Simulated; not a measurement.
## Run report: SrO, single-point calculation

The run: single-point calculation of SrO (P4₂/mmc, 4 atoms in the cell). Method and program: DFT PBE, scalar-relativistic, plane waves, PAW, no spin polarisation.

The structure was made by a generator, so it may or may not be a known phase. Figures and captions count atoms from 1; the log counts them from 0 in places.

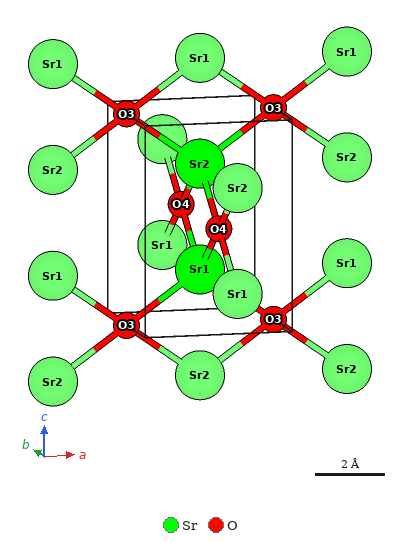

Figure 1. The input geometry (ball-and-stick view of the cell of the calculation, seen slightly off an axis; neighbours outside the cell are drawn fainter; atoms are numbered from 1 in the order of the input). Near neighbours in the crystal (not all of them lie inside the picture): Sr has 4 O at 2.70 Å; O has 4 Sr at 2.70 Å.

Input file:
```yaml
crystal:
  lattice:
    - [4.41398052, 0.0, 0.0]
    - [0.0, 4.41398052, 0.0]
    - [0.0, 0.0, 6.24231111]
  atoms:
    - { symbol: Sr, position: [0.5, 0.5, 0.25] }
    - { symbol: Sr, position: [0.5, 0.5, 0.75] }
    - { symbol: O, position: [0.0, 0.5, 0.0] }
    - { symbol: O, position: [0.5, 0.0, 0.5] }
basis:
  ecutwfc: 420
kpoints:
  mp_grid: { grid: [4, 4, 4] }
hamiltonian:
  xc: pbe
scf:
  occupations: { method: gaussian, width: 0.1 }
  lower_state_search: "off"
output:
  forces: true
  stress: true
  eigenvalues: true
```

Machine: 1 thread of Arm Neoverse V2, 24 GiB of memory available, shared host.

Run as:
```bash
dft run input.yaml --threads 1 --pin off --max-ram 2560MiB --backend cpu --events-out ev --progress --plain --runs-dir out
```

What the program printed:
```
Engine: dft, aarch64-unknown-linux-gnu
Pseudopotentials: kind: paw
Pseudopotential: Sr, paw, valence charge 10, recommended cutoff 420 eV (normal), Sr.paw
Pseudopotential: O, paw, valence charge 6, recommended cutoff 420 eV (normal), O.paw
Functional definition: PBE
  parameter kappa = 0.804
  parameter beta = 0.06672455060314922
  exchange = pbe_x(kappa = kappa, mu = beta*pi^2/3)
  correlation = pbe_c(beta = beta)
Crystal: 4 atoms, lattice volume = 121.620 Å³
Basis set: ecut = 420 eV, 2405 PW (Γ), exchange–correlation on 60×60×90 points (8 copies of the dense FFT grid, shifted against one another)
Bands: 20, of which v1, the nominal top of the filled ones, is band 16 counted from 1 (15 counted from 0)
Symmetry: 16 space group operations
Space group: P42/mmc (ITA 131), of the structure as read, at distance tolerance 5.0e-5 Å
k-points: 18 of 64
Non-local potential: Sr, projectors of the file, l = 0: 3, l = 1: 2, l = 2: 2
Non-local potential: O, projectors of the file, l = 0: 2, l = 1: 2, l = 2: 1
PAW form: soft (Blöchl's): semilocal exchange-correlation on the pseudo side does not see the compensation charge
PAW one-centre angular grid: Sr, 110 points (default); XC on 64 Gauss nodes
PAW one-centre angular grid: O, 110 points (default); XC on 64 Gauss nodes
Initial density: superposition of atomic densities (neutral atoms: chi_scale 0, normalization atom), corrected by the library's trained network
Initial wavefunctions: pseudopotential atomic-orbital guess
Functional: x = pbe(κ = 0.804, μ = 0.2195149727645171), c = pbe(β = 0.06672455060314922)
SCF iter   1: F=—  HF=-8225.575438 eV  |F-HF|=—  |Δ(HF+E_count)|=         —  Δρ=9.42e-3  dr2=1.46e-1  ethr=1.77e-3  ⟨swp⟩=9.6  Hψ=2458  notcnv=0
preconditioner: auto → Resta (q_TF=auto, 2.184 Å⁻¹)  ε∞=2.8  [insulator: Δε(μ)=1.603 eV  Ē_g=13.461 eV  σ=0.100 eV  W_gap=1.00  n_scr=20 (ndim 8)  ℏωp=17.8 eV  f_vac=0.195  D(μ)=0.00/eV (n_scr^D=0)  ε∞_Penn≈2.8]
SCF iter   2: F=—  HF=-8225.568537 eV  |F-HF|=—  |Δ(HF+E_count)|=   6.90e-3  Δρ=9.47e-3  dr2=8.80e-2  ethr=4.56e-4  ⟨swp⟩=2.3  Hψ=719  notcnv=0
SCF iter   3: F=—  HF=-8225.553569 eV  |F-HF|=—  |Δ(HF+E_count)|=   1.50e-2  Δρ=1.44e-3  dr2=2.38e-3  ethr=2.75e-4  ⟨swp⟩=2.0  Hψ=515  notcnv=0
SCF iter   4: F=—  HF=-8225.554694 eV  |F-HF|=—  |Δ(HF+E_count)|=   1.12e-3  Δρ=2.09e-4  dr2=5.98e-5  ethr=7.43e-6  ⟨swp⟩=2.0  Hψ=496  notcnv=0
SCF iter   5: F=—  HF=-8225.554719 eV  |F-HF|=—  |Δ(HF+E_count)|=   2.51e-5  Δρ=6.59e-5  dr2=6.51e-6  ethr=1.87e-7  ⟨swp⟩=2.1  Hψ=614  notcnv=0
SCF iter   6: F=—  HF=-8225.554739 eV  |F-HF|=—  |Δ(HF+E_count)|=   2.04e-5  Δρ=1.90e-5  dr2=4.85e-7  ethr=2.03e-8  ⟨swp⟩=2.4  Hψ=605  notcnv=0
SCF iter   7: F=-8225.554741 eV  HF=-8225.554741 eV  |F-HF|=3.44e-8  |Δ(HF+E_count)|=   1.26e-6  Δρ=5.17e-6  dr2=3.01e-8  ethr=3.13e-10  ⟨swp⟩=8.8  Hψ=2189  notcnv=0
SCF 1 converged in 7 iterations: F = -8225.554741 eV  dr2 = 3.01e-8
  greatest PAW one-centre occupation: 0.986 electrons in one spin orbital (limit 2), on the Sr atom at site 1 (counted from 0), in its partial waves of l = 0
```

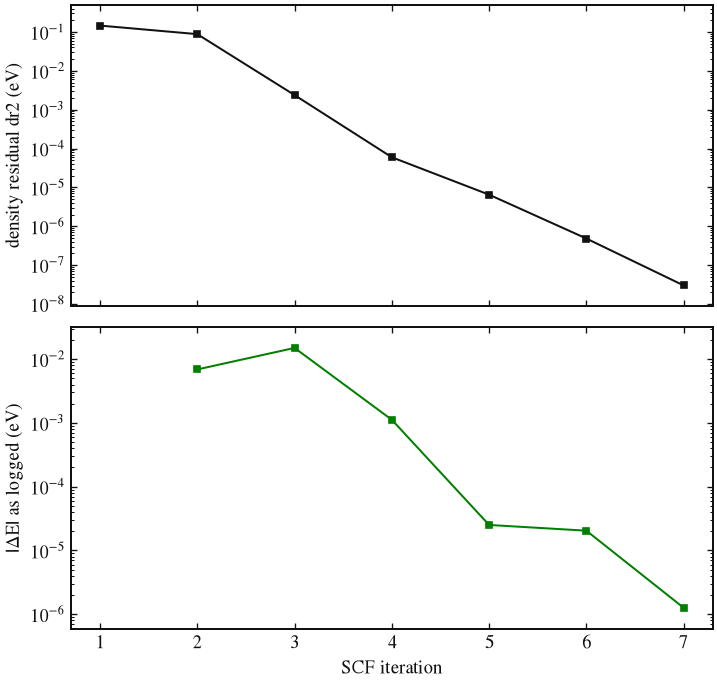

Figure 2. Convergence of the self-consistent field: density residual dr2 and size of the energy change against the SCF iteration. The residual falls at every step.

```
SCF converged after 7 iterations
Free energy (F): -8225.554741 eV
Harris-Foulkes:  -8225.554741 eV  (|F-HF|=3.44e-8)
Internal energy: -8225.554741 eV  (E = F + TS)
E sigma→0 (E₀):  -8225.554741 eV
Fermi energy:    3.757687 eV
--- Per-component energies (eV) ---
  E_band       = -306.136319
  E_kinetic    = 828.826380
  E_local      = -2543.142319  (includes V_loc(G=0)·N_el)
  E_nonlocal   = 498.435679
  E_hartree    = 784.757783
  E_xc         = -492.467197
  E_vxc        = -509.765859  (∫ρ·V_xc dr)
  E_paw        = -5703.241086  (= ΣΔE_a)
  E_vpaw       = -150.008952  (= ΣTr[D̂ρ^β])
  E_aug_tail   = 0.004705  (compensation charges beyond the density's cutoff)
  E_ewald      = -1598.728686
  E_smearing   = -0.000000  (= −TS)
  E_closure    = -0.000000  (closes the sum)
  Σ components = -8225.554741   (vs F -8225.554741, Δ=0.00e0)
--- Forces (eV/Å), atoms counted from 1 ---
  atom   1  Sr     0.00000000     0.00000000     0.00000000
  atom   2  Sr     0.00000000     0.00000000     0.00000000
  atom   3  O      0.00000000    -0.00000000     0.00000000
  atom   4  O      0.00000000     0.00000000     0.00000000
  max |Σ_I F_I| component: 2.78e-17 eV/Å
--- Stress (GPa, compression-positive) ---
      -13.499554       0.000000       0.000000
        0.000000     -13.499554       0.000000
        0.000000       0.000000       1.728424
  P = ⅓ Tr σ = -8.4236 GPa (-84.236 kbar)
--- Band table (eV; the first three rows and the last of 18) ---
  k-point 0: bands = ["-31.5676", "-31.3721", "-14.6627", "-13.4381", "-13.4381", "-13.2150", "-13.2150", "-12.9565", "-11.7071", "-11.3950", "1.8127", "1.8127", "1.9239", "2.3244", "3.0431", "3.0431", "4.4669", "5.7689", "6.5169", "8.8603"]
  k-point 1: bands = ["-31.5397", "-31.4015", "-14.4535", "-13.4067", "-13.4067", "-13.2737", "-13.2483", "-13.2483", "-11.6140", "-11.4171", "1.8692", "1.8692", "1.9096", "2.1579", "3.0207", "3.0207", "5.0692", "6.3340", "6.7346", "8.2544"]
  k-point 2: bands = ["-31.4714", "-31.4714", "-13.9087", "-13.9087", "-13.3383", "-13.3383", "-13.3187", "-13.3187", "-11.4887", "-11.4887", "1.9292", "1.9292", "1.9580", "1.9580", "2.9953", "2.9953", "6.2818", "6.2818", "7.5695", "7.5695"]
  k-point 17: bands = ["-31.4646", "-31.4646", "-13.7573", "-13.7573", "-13.7051", "-13.7051", "-13.3937", "-13.3937", "-11.2598", "-11.2598", "2.0355", "2.0355", "2.5215", "2.5215", "2.6603", "2.6603", "6.3559", "6.3559", "8.1110", "8.1110"]
```

Results in brief:

- outcome: converged
- space group (tolerance 0.01 Å): P4₂/mmc (131)
- electrons treated: 32
- free energy: −8225.5547 eV
- Fermi energy: 3.758 eV
- gap on the k-point mesh: 1.42 eV
- pressure: −8.42 GPa
- largest force (length of the vector): under 0.001 eV/Å
- wall time: 2.3 s
- peak memory: 0.33 GiB
